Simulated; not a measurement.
The system is K(111).

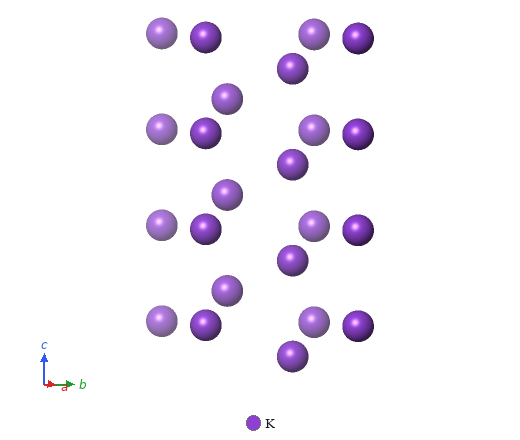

The structure (potassium purple). Some periodic images of atoms are drawn too.

The cell holds 11 atoms: 11 K. Cell: a = 7.396 Å, b = 7.396 Å, c = 33.098 Å, α = 90.0°, β = 90.0°, γ = 60.0°. Vacuum lies along c.

```xyz
11
Lattice="7.3963 0.0000 0.0000 3.6982 6.4054 0.0000 0.0000 0.0000 33.0977" Properties=species:S:1:pos:R:3
K     7.3963    4.2703    9.0000
K     0.0000    0.0000   10.5098
K     3.6982    2.1351   12.0195
K     7.3963    4.2703   13.5293
K     0.0000    0.0000   15.0391
K     3.6982    2.1351   16.5489
K     7.3963    4.2703   18.0586
K     0.0000    0.0000   19.5684
K     3.6982    2.1351   21.0782
K     7.3963    4.2703   22.5879
K     0.0000    0.0000   24.0977
```

Level of theory: plane-wave DFT, PBE, built-in PAW. Settings: metal K, face 111, setting PBE, built-in PAW (420 eV).

Running mean over 1.51 Å of the planar mean; the ramp of the sawtooth is left out.

Question: Give the electron's electrostatic potential energy less the Fermi level against z at this level of theory.

In the vacuum the potential turns flat, and its height over the Fermi level, 2.21 eV, is the work function of the face beside that plateau.

Table of electron's electrostatic potential energy less the Fermi level by z:

| z (Å) | electron's electrostatic potential energy less the Fermi level (eV) |
| --- | --- |
| 5.0 | 2.19 |
| 7.5 | 1.69 |
| 10.0 | -0.747 |
| 12.5 | -0.691 |
| 15.0 | -0.685 |
| 17.5 | -0.695 |
| 20.0 | -0.691 |
| 22.5 | -0.723 |
| 25.0 | 0.853 |
| 27.5 | 2.18 |

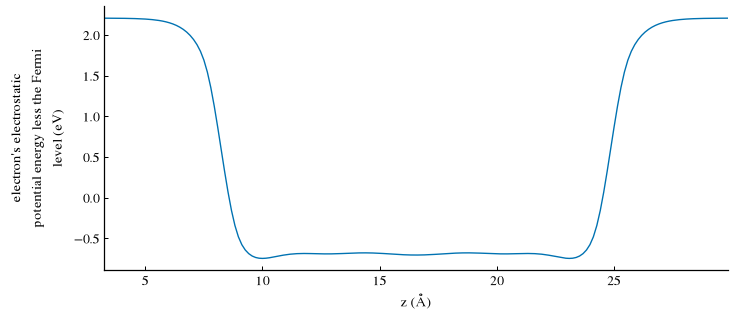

Electron's electrostatic potential energy less the Fermi level against z.

Measured cost of this study's runs, whether or not they are used above (K, 11 atoms, k-mesh 7×7×1), all on 4 threads of Arm Neoverse N1, shared host:

| run | level | cutoff | wall time |
| --- | --- | --- | --- |
| SCF | PBE | 420 eV | 89 s |
| SCF | LDA | 420 eV | 99 s |
| SCF | PBEsol | 420 eV | 63 s |
| SCF | RPBE | 420 eV | 62 s |
| SCF | r2SCAN | 500 eV | 2.5 min |
| SCF | PBE | 690 eV | 2.9 min |
| SCF | PBE | 850 eV | 3.1 min |
| SCF | LDA | 979.6 eV | 4.2 min |
| relaxation of atoms | PBE | 420 eV | 2.5 min |

[Logs are printed without paths, hosts, clocks, repeated set-up lines and the standing remarks that a program may print on its own settings, such as how far it seeks lower states.]

[Hosts, paths, dates, database ids (printed as entryN), source tags and the programs' standing remarks are cut or masked in the printed files.]

[Maps of the electrostatic potential energy from the program leave out the sawtooth potential of an applied field or a dipole correction, so their vacuum need not be flat; planar profiles and work functions include it.]
